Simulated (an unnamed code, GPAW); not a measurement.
# pentane-1,5-diamine between two Pd chains: relaxation, then transmission at several levels, part 3 of 4

Aim: the conductance of pentane-1,5-diamine between two Pd chains after relaxation, and whether geometry, basis or functional moves it most.

GPAW 26.7.0 and the unnamed code; unnamed-code plane waves; relaxation of the junction with the lead ends held; PAW set soft_1 (the session's first sound run).

So far, transmission at the Fermi level, one spin: step 3 (plane waves, PBE) 0.00213. Also conductance of the perfect lead (G₀): step 3 3.99.

## 4. GPAW, dzp

The script solves lead and junction separately, takes H and S in the orbital basis, and joins semi-infinite leads through their self-energies; the dzp basis is the working standard.

This step: GPAW LCAO, PAW setups; Landauer transmission from Green's functions with principal layers (ASE), zero bias (GPAW 26.7.0).

Input file run.py:

```python
import json
import numpy as np
from ase import Atoms
from ase.transport.calculators import TransportCalculator
from gpaw import GPAW, FermiDirac
from gpaw.lcao.tools import get_lcao_hamiltonian
from scipy.linalg import eigh

# The junction with lead layers at both ends, along the third cell vector
device = Atoms(
    ['Pd', 'Pd', 'Pd', 'Pd', 'Pd', 'Pd', 'Pd', 'Pd', 'N', 'H', 'H', 'H', 'H', 'C', 'H', 'C', 'H', 'H', 'C', 'H', 'H', 'C', 'H', 'H', 'C', 'H', 'N', 'H', 'H', 'Pd', 'Pd', 'Pd', 'Pd', 'Pd', 'Pd', 'Pd', 'Pd'],
    positions=[
        [6.09908, 5.25450, 1.25000],
        [6.09908, 5.25450, 3.75000],
        [6.09908, 5.25450, 6.25000],
        [6.09908, 5.25450, 8.75000],
        [6.09908, 5.25450, 11.25000],
        [6.09908, 5.25450, 13.75000],
        [6.21962, 3.60129, 15.56962],
        [6.20705, 4.47383, 17.91675],
        [6.08482, 3.73314, 19.96836],
        [6.75501, 2.95920, 19.96089],
        [5.15657, 3.30141, 19.99019],
        [7.28637, 4.98760, 21.14641],
        [5.56606, 5.38042, 21.16227],
        [6.28135, 4.54754, 21.20116],
        [6.82263, 2.90709, 22.50459],
        [6.10911, 3.74856, 22.50551],
        [5.10182, 3.29843, 22.51543],
        [7.31181, 5.01761, 23.79280],
        [6.30354, 4.57193, 23.79274],
        [5.59451, 5.41614, 23.79641],
        [6.82556, 2.89812, 25.06838],
        [6.11267, 3.74022, 25.07516],
        [5.10495, 3.29084, 25.06551],
        [7.29536, 4.96959, 26.43886],
        [6.28985, 4.53034, 26.38430],
        [5.57512, 5.36345, 26.43120],
        [6.09681, 3.70755, 27.61202],
        [5.16798, 3.27646, 27.59009],
        [6.76652, 2.93279, 27.61188],
        [6.22716, 4.42942, 29.67148],
        [6.32367, 3.56552, 32.01856],
        [6.09908, 5.25450, 33.79408],
        [6.09908, 5.25450, 36.29408],
        [6.09908, 5.25450, 38.79408],
        [6.09908, 5.25450, 41.29408],
        [6.09908, 5.25450, 43.79408],
        [6.09908, 5.25450, 46.29408]],
    cell=[[12.19816, 0.0, 0.0], [0.0, 10.50901, 0.0], [0.0, 0.0, 47.54408]],
    pbc=True)

# One principal layer of the lead: the first 5 atoms of the device
lead = Atoms(
    ['Pd', 'Pd', 'Pd', 'Pd', 'Pd'],
    positions=[
        [6.09908, 5.25450, 1.25000],
        [6.09908, 5.25450, 3.75000],
        [6.09908, 5.25450, 6.25000],
        [6.09908, 5.25450, 8.75000],
        [6.09908, 5.25450, 11.25000]],
    cell=[[12.19816, 0.0, 0.0], [0.0, 10.50901, 0.0], [0.0, 0.0, 12.5]],
    pbc=True)

settings = dict(mode='lcao', basis='dzp', xc='PBE', h=0.18,
                occupations=FermiDirac(0.1), maxiter=250,
                mixer=dict(beta=0.1, nmaxold=8, weight=100.0),
                convergence=dict(density=0.0001))
energies = np.arange(-2, 2 + 1e-9, 0.025)
eta = 0.0001
n1, n2 = 1, 1
# k and -k transmit alike, so half of the mesh across the current serves
mesh = [(i, j) for i in range(n1) for j in range(n2) if (i, j) <= (-i % n1, -j % n2)]
weights = np.array([1 if (i, j) == (-i % n1, -j % n2) else 2 for i, j in mesh]) / (n1 * n2)


def ground_state(atoms, size, txt):
    atoms.calc = GPAW(kpts={'size': size, 'gamma': True}, symmetry={'tolerance': 1e-3}, txt=txt, **settings)
    atoms.get_potential_energy()
    return atoms.calc.get_fermi_level()


def blocks(atoms, fermi, points, nz, cells):
    """H - E_F S and S between cell 0 and the cells above it, at each point across the current."""
    kz = np.arange(nz) / nz
    calc = atoms.calc.fixed_density(kpts=[(*k, z) for k in points for z in kz], symmetry='off', txt=None)
    H, S = get_lcao_hamiltonian(calc)
    H = (H - fermi * S).reshape(len(H), len(points), nz, *S.shape[1:])
    S = S.reshape(H.shape[1:])
    phases = [np.exp(-2j * np.pi * kz * R) / nz for R in cells]
    return [(np.einsum('skzij,z->ksij', H, p), np.einsum('kzij,z->kij', S, p)) for p in phases]


def pair(a, b):
    return np.block([[a, b], [b.T.conj(), a]])


def count_channels(h, s, cells, nk=240):
    """Half the number of times that the lead's bands cross each energy, unfolded to its shortest repeat."""
    b = len(h) // cells
    bands = []
    for k in (np.arange(nk + 1) + 0.5) / nk:
        hk, sk = h[:b, :b].copy(), s[:b, :b].copy()
        for R in range(1, cells):
            phase, block = np.exp(2j * np.pi * k * R), slice(R * b, (R + 1) * b)
            hk += h[:b, block] * phase + (h[:b, block] * phase).T.conj()
            sk += s[:b, block] * phase + (s[:b, block] * phase).T.conj()
        w, u = eigh(sk)
        x = u[:, w > 1e-5] / w[w > 1e-5]**0.5  # drop near-dependent combinations
        bands.append(np.r_[eigh(x.T.conj() @ hk @ x, eigvals_only=True), [1e9] * (w <= 1e-5).sum()])
    below = np.array(bands)[:, :, None] < energies
    return (below[1:] != below[:-1]).sum((0, 1)) / 2


fermi_lead = ground_state(lead, (1, 1, 9), 'lead.txt')
fermi_device = ground_state(device, (1, 1, 2), 'device.txt')
T, channels, eigen, tail, misfit, shifts = [], [], [], 0.0, 0.0, []
for first in range(0, len(mesh), 81):
    points = [(i / n1, j / n2) for i, j in mesh[first:first + 81]]
    (H0k, S0k), (H1k, S1k), (H2k, _) = blocks(lead, fermi_lead, points, 5, range(3))
    [(Hk, Sk)] = blocks(device, fermi_device, points, 2, [0])
    tail = max(tail, abs(H2k).max())
    for H0, S0, H1, S1, H, S in zip(H0k, S0k, H1k, S1k, Hk, Sk):
        n = len(S0)
        # Shift the lead onto the potential of the device's first layer
        shift = ((H[:, 0, 0] - H0[:, 0, 0]) / S0[0, 0]).real.mean()
        shifts.append(shift)
        misfit = max(misfit, abs(H[:, :n, :n] - H0 - shift * S0).max())
        Tk, Ck, Ek = [], [], []
        for s in range(len(H)):
            t = s % len(H0)  # a lead without moments serves both spins
            h1, s1 = pair(H0[t] + shift * S0, H1[t] + shift * S1), pair(S0, S1)
            leads = dict(h1=h1, s1=s1, energies=energies, eta=eta, eta1=eta, eta2=eta)
            calc = TransportCalculator(h=H[s], s=S, eigenchannels=3, **leads)
            Tk.append(calc.get_transmission())
            Ek.append(np.sort(calc.eigenchannels_ne, axis=0)[::-1])
            Ck.append(count_channels(h1, s1, 10))
        T.append(Tk)
        channels.append(Ck)
        eigen.append(Ek)
T, channels = np.array(T), np.array(channels)
mean, open_channels = np.einsum('kse,k->se', T, weights), np.einsum('kse,k->se', channels, weights)

print(f'basis functions: device {len(S)}, principal layer {n}')
print(f'Fermi level: lead {fermi_lead:.4f} eV, device {fermi_device:.4f} eV; lead shifted by {np.mean(shifts):.4f} eV')
print(f'largest coupling past the next layer {tail:.2e} eV, largest misfit of the first layer {misfit:.3f} eV')
print('  E-E_F (eV)   ' + 'T (one spin)  channels')
for e, t, c in zip(energies, mean.T, open_channels.T):
    print(f'{e:10.3f}  ', *[f'{x:11.4e}' for x in t], *[f'{x:9.4f}' for x in c])

kT = 8.617333e-5 * 300
fine = np.linspace(energies[0], energies[-1], 4001)
both = np.exp(np.interp(fine, energies, np.log(np.maximum(mean.sum(0) * 2 / len(mean), 1e-30))))
fermi = lambda mu: 1 / (1 + np.exp(np.clip((fine - mu) / kT, -200, 200)))
slope = fermi(0) * (1 - fermi(0)) / kT
G = np.trapezoid(both * slope, fine) / 2
seebeck = -np.trapezoid(both * slope * fine, fine) / (2 * G * 300) * 1e6
print(f'conductance at 300 K: {G:.5g} G0 a cell; thermopower {seebeck:.4g} uV/K')
bias = [0.1, 0.2, 0.5, 1.0, 1.5, 2.0]
current = [38.74 * np.trapezoid(both * (fermi(V / 2) - fermi(-V / 2)), fine) for V in bias]
for V, I in zip(bias, current):
    print(f'current from the zero-bias T(E) at {V} V: {I:.5g} uA')
zero = abs(energies).argmin()
json.dump(dict(energies=energies.tolist(), T=mean.tolist(), channels=open_channels.tolist(), G=G, seebeck=seebeck,
               bias=bias, current=current, tail=tail, misfit=misfit, shift=np.mean(shifts), n_device=len(S), n_lead=n,
               fermi=[fermi_lead, fermi_device], energy=device.get_potential_energy(),
               moments=device.get_magnetic_moments().tolist(), mesh=mesh, weights=weights.tolist(),
               T_k=T[:, :, zero].tolist(), eigen=np.array(eigen[0]).tolist()), open('result.json', 'w'))
```

The run is started by

```sh
$ OMP_NUM_THREADS=1 OPENBLAS_NUM_THREADS=1 python run.py
```

What it wrote:

```text
basis functions: device 593, principal layer 135
Fermi level: lead -4.4004 eV, device -3.8165 eV; lead shifted by -0.0027 eV
largest coupling past the next layer 1.07e-04 eV, largest misfit of the first layer 0.130 eV
  E-E_F (eV)   T (one spin)  [channel counts left out]
    -2.000    1.9832e-04
    -1.975    2.1648e-04
    -1.950    2.3778e-04
    -1.925    2.6289e-04
    -1.900    2.9174e-04
    -1.875    3.2665e-04
    -1.850    3.6751e-04
    -1.825    4.1569e-04
    -1.800    4.7256e-04
    -1.775    5.3965e-04
    -1.750    6.1854e-04
    -1.725    7.1057e-04
    -1.700    8.1640e-04
    -1.675    9.3531e-04
    -1.650    1.0637e-03
    -1.625    1.2019e-03
[...]
1.825    6.1756e-04
     1.850    6.1545e-04
     1.875    6.1432e-04
     1.900    6.1420e-04
     1.925    6.1517e-04
     1.950    6.1727e-04
     1.975    6.2060e-04
     2.000    6.2524e-04
conductance at 300 K: 0.0019086 G0 a cell; thermopower 25.96 uV/K
current from the zero-bias T(E) at 0.1 V: 0.014901 uA
current from the zero-bias T(E) at 0.2 V: 0.030613 uA
current from the zero-bias T(E) at 0.5 V: 0.10124 uA
current from the zero-bias T(E) at 1.0 V: 0.31687 uA
current from the zero-bias T(E) at 1.5 V: 0.433 uA
current from the zero-bias T(E) at 2.0 V: 0.47954 uA
```

This step gave:

* conductance: 0.001909 G₀
* largest coupling past the next principal layer: 1.07e-4 eV
* largest misfit of the first principal layer: 0.1295 eV
* shift that aligns the lead: -0.002706 eV
* basis functions of the junction: 593
* basis functions of a principal layer: 135
* transmission at the Fermi level, one spin: 0.001883

One spin. The transmission, zone mean by energy, zero at the Fermi level:

```tsv
energy (eV)	transmission, zone mean
-2.0000	2.0e-4
-1.7500	6.2e-4
-1.5000	0.00175
-1.2500	0.00217
-1.0750	0.0444
-1.0000	0.00179
-0.7500	0.00123
-0.5000	0.0131
-0.2500	0.00974
0.0000	0.00188
0.2500	0.00129
0.5000	0.00116
0.7500	0.00119
1.0000	0.00108
1.2500	8.9e-4
1.5000	7.2e-4
1.7500	6.3e-4
2.0000	6.3e-4
```

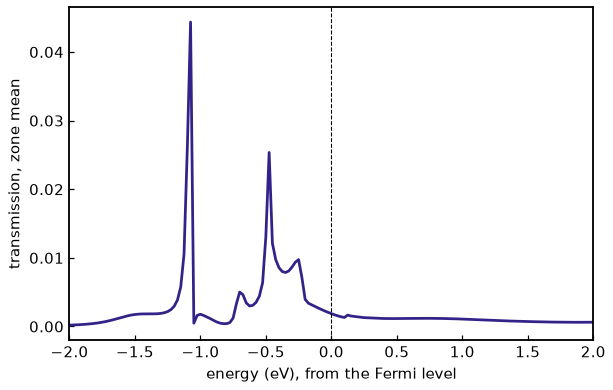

Transmission, zone mean, plotted against energy.

Not self-consistent under bias; the bias window is split evenly. Table of current through one cell, from the zero-bias transmission by bias:

```tsv
bias (V)	current through one cell, from the zero-bias transmission (nA)
0.100	14.9
0.200	30.6
0.500	101
1.000	317
1.500	433
2.000	480
```

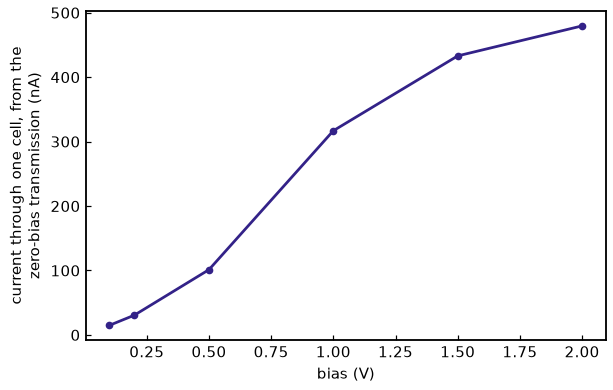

Current through one cell, from the zero-bias transmission against bias.

The transmission of the three most open eigenchannels by energy, zero at the Fermi level:

```tsv
energy (eV)	channel 1	channel 2	channel 3
-2.000	2.0e-4	5.2e-9	2.9e-11
-1.500	0.00175	4.2e-7	4.2e-11
-1.000	0.00179	3.2e-8	7.2e-9
-0.500	0.0131	2.0e-6	1.6e-8
0.000	0.00188	2.5e-7	7.6e-8
0.500	0.00116	0	0
1.000	0.00108	0	0
1.500	7.2e-4	1.1e-12	0
2.000	6.3e-4	5.6e-12	0
```

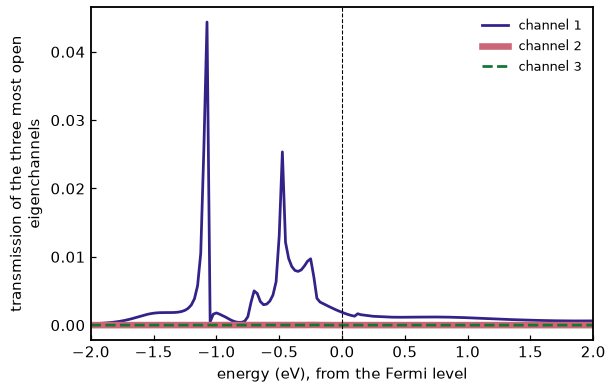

Transmission of the three most open eigenchannels against energy.

At the Fermi level T is 0.00188 against 0.00213 in plane waves. Couplings past the next layer reach 1.1e-4 eV, small enough to drop; the matrix elements of the cell's first layer differ from the bulk lead's by up to 0.13 eV. That layer keeps its own values in the calculation, and only beyond it is the lead taken as perfect. The Fermi levels of lead and junction count from different zeros of potential, one for each periodic cell; with both set to zero, the small remaining shift is what aligns them. By hand: G = 0.001909 × 77.48 μS = 0.148 μS, a resistance of 6762 kΩ; at 0.1 V a linear junction would pass 0.0148 μA, and the integral over the bias window gives 0.0149 μA.

## 5. GPAW, szp: basis = "szp(dzp)"

One radial function a shell plus polarisation makes the matrices smaller; the question is what that costs.

run.py, as its differences from that of step 4:

```diff
@@ -64,3 +64,3 @@
 
-settings = dict(mode='lcao', basis='dzp', xc='PBE', h=0.18,
+settings = dict(mode='lcao', basis='szp(dzp)', xc='PBE', h=0.18,
                 occupations=FermiDirac(0.1), maxiter=250,
```

What it wrote:

```text
basis functions: device 359, principal layer 75
Fermi level: lead -4.5607 eV, device -4.0370 eV; lead shifted by -0.0025 eV
largest coupling past the next layer 1.09e-04 eV, largest misfit of the first layer 0.091 eV
  E-E_F (eV)   T (one spin)  [channel counts left out]
    -2.000    7.1176e-05
    -1.975    8.0408e-05
    -1.950    9.1346e-05
[...]
1.975    1.3331e-03
     2.000    1.3504e-03
conductance at 300 K: 0.0016525 G0 a cell; thermopower 19.63 uV/K
current from the zero-bias T(E) at 0.1 V: 0.012932 uA
current from the zero-bias T(E) at 0.2 V: 0.026438 uA
current from the zero-bias T(E) at 0.5 V: 0.087539 uA
current from the zero-bias T(E) at 1.0 V: 0.2941 uA
current from the zero-bias T(E) at 1.5 V: 0.39433 uA
current from the zero-bias T(E) at 2.0 V: 0.44211 uA
```

This step gave:

```
conductance                                    : 0.001653 G₀
largest coupling past the next principal layer : 1.09e-4 eV
largest misfit of the first principal layer    : 0.09056 eV
shift that aligns the lead                     : -0.002467 eV
basis functions of the junction                : 359
basis functions of a principal layer           : 75
transmission at the Fermi level, one spin      : 0.001574
```

One spin. Table of transmission, zone mean by energy, zero at the Fermi level:

```tsv
energy (eV)	transmission, zone mean
-2.0000	7.1e-5
-1.7500	3.0e-4
-1.5000	8.7e-4
-1.2500	0.00139
-1.1750	0.0129
-1.0000	0.00123
-0.7500	0.00556
-0.5000	0.00751
-0.2500	0.00724
0.0000	0.00157
0.2500	8.3e-4
0.5000	8.1e-4
0.7500	0.00101
1.0000	0.00120
1.2500	0.00127
1.5000	0.00126
1.7500	0.00125
2.0000	0.00135
```

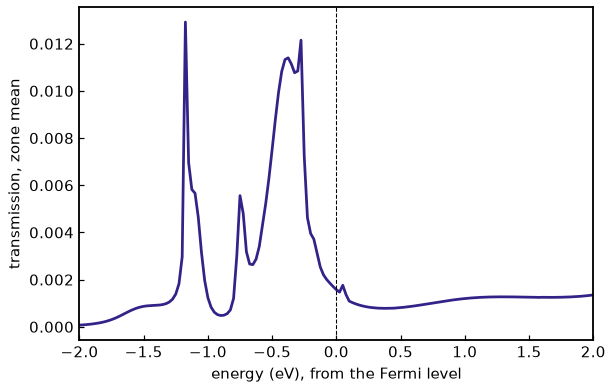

Transmission, zone mean, plotted against energy.

The conductance, 0.00165 G₀, lies 13 % below that of the dzp run.

## 6. Minimal basis

The minimal basis is the cheapest rung: no second zeta and no polarisation.

run.py, as its differences from that of step 5:

```diff
@@ -64,3 +64,3 @@
 
-settings = dict(mode='lcao', basis='szp(dzp)', xc='PBE', h=0.18,
+settings = dict(mode='lcao', basis='sz(dzp)', xc='PBE', h=0.18,
                 occupations=FermiDirac(0.1), maxiter=250,
```

What it wrote:

```text
basis functions: device 234, principal layer 60
Fermi level: lead -4.5834 eV, device -4.0156 eV; lead shifted by -0.0031 eV
largest coupling past the next layer 1.08e-04 eV, largest misfit of the first layer 0.092 eV
  E-E_F (eV)   T (one spin)  channels
    -2.000    5.0785e-05    3.0000
    -1.975    5.7578e-05    3.0000
    -1.950    6.5584e-05    3.0000
[...]
1.975    1.1514e-03    1.0000
     2.000    1.1640e-03    1.0000
conductance at 300 K: 0.0014647 G0 a cell; thermopower 24.14 uV/K
current from the zero-bias T(E) at 0.1 V: 0.011483 uA
current from the zero-bias T(E) at 0.2 V: 0.023618 uA
current from the zero-bias T(E) at 0.5 V: 0.07325 uA
current from the zero-bias T(E) at 1.0 V: 0.23288 uA
current from the zero-bias T(E) at 1.5 V: 0.30664 uA
current from the zero-bias T(E) at 2.0 V: 0.33924 uA
```

Numbers from this step:

- conductance: 0.001465 G₀
- largest coupling past the next principal layer: 1.08e-4 eV
- largest misfit of the first principal layer: 0.09209 eV
- shift that aligns the lead: -0.003104 eV
- basis functions of the junction: 234
- basis functions of a principal layer: 60
- transmission at the Fermi level, one spin: 0.001411

The conductance, 0.00146 G₀, lies 23 % below that of the dzp run.

## 7. revPBE in the dzp basis: xc = "revPBE"

Back in the dzp basis, the functional changes from PBE to revPBE, to set the spread between functionals beside that between bases.

run.py, as its differences from that of step 6:

```diff
@@ -64,3 +64,3 @@
 
-settings = dict(mode='lcao', basis='sz(dzp)', xc='PBE', h=0.18,
+settings = dict(mode='lcao', basis='dzp', xc='revPBE', h=0.18,
                 occupations=FermiDirac(0.1), maxiter=250,
```

What it wrote:

```text
basis functions: device 593, principal layer 135
Fermi level: lead -4.2505 eV, device -3.6789 eV; lead shifted by -0.0036 eV
largest coupling past the next layer 1.03e-04 eV, largest misfit of the first layer 0.115 eV
  E-E_F (eV)   T (one spin)  [channel counts left out]
    -2.000    1.8896e-04
    -1.975    2.0680e-04
    -1.950    2.2770e-04
[...]
1.975    6.2534e-04
     2.000    6.2901e-04
conductance at 300 K: 0.00188 G0 a cell; thermopower 27.16 uV/K
current from the zero-bias T(E) at 0.1 V: 0.014691 uA
current from the zero-bias T(E) at 0.2 V: 0.030264 uA
current from the zero-bias T(E) at 0.5 V: 0.10083 uA
current from the zero-bias T(E) at 1.0 V: 0.32991 uA
current from the zero-bias T(E) at 1.5 V: 0.44576 uA
current from the zero-bias T(E) at 2.0 V: 0.49384 uA
```

Numbers from this step:

```
conductance                                    : 0.001880 G₀
largest coupling past the next principal layer : 1.03e-4 eV
largest misfit of the first principal layer    : 0.1154 eV
shift that aligns the lead                     : -0.003557 eV
basis functions of the junction                : 593
basis functions of a principal layer           : 135
transmission at the Fermi level, one spin      : 0.001848
```

One spin. Transmission, zone mean against energy, zero at the Fermi level:

```tsv
energy (eV)	transmission, zone mean
-2.0000	1.9e-4
-1.7500	6.0e-4
-1.5000	0.00169
-1.2500	0.00209
-1.1000	0.0346
-1.0000	0.00206
-0.7500	0.00212
-0.5000	0.00957
-0.2500	0.0103
0.0000	0.00185
0.2500	0.00124
0.5000	0.00110
0.7500	0.00115
1.0000	0.00108
1.2500	9.0e-4
1.5000	7.4e-4
1.7500	6.4e-4
2.0000	6.3e-4
```

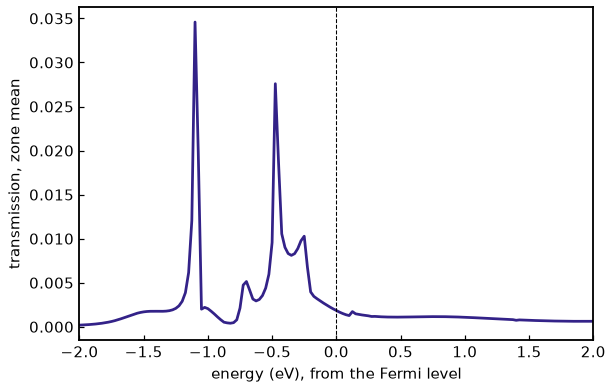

Transmission, zone mean against energy.

The conductance, 0.00188 G₀, lies 1.5 % below that of the dzp run.

(Continued in part 4 of 4.)

[Logs are printed without paths, hosts, clocks, repeated set-up lines and the standing remarks that a program may print on its own settings, such as how far it seeks lower states.]

[Hosts, paths, dates, database ids (printed as entryN), source tags and the programs' standing remarks are cut or masked in the printed files.]
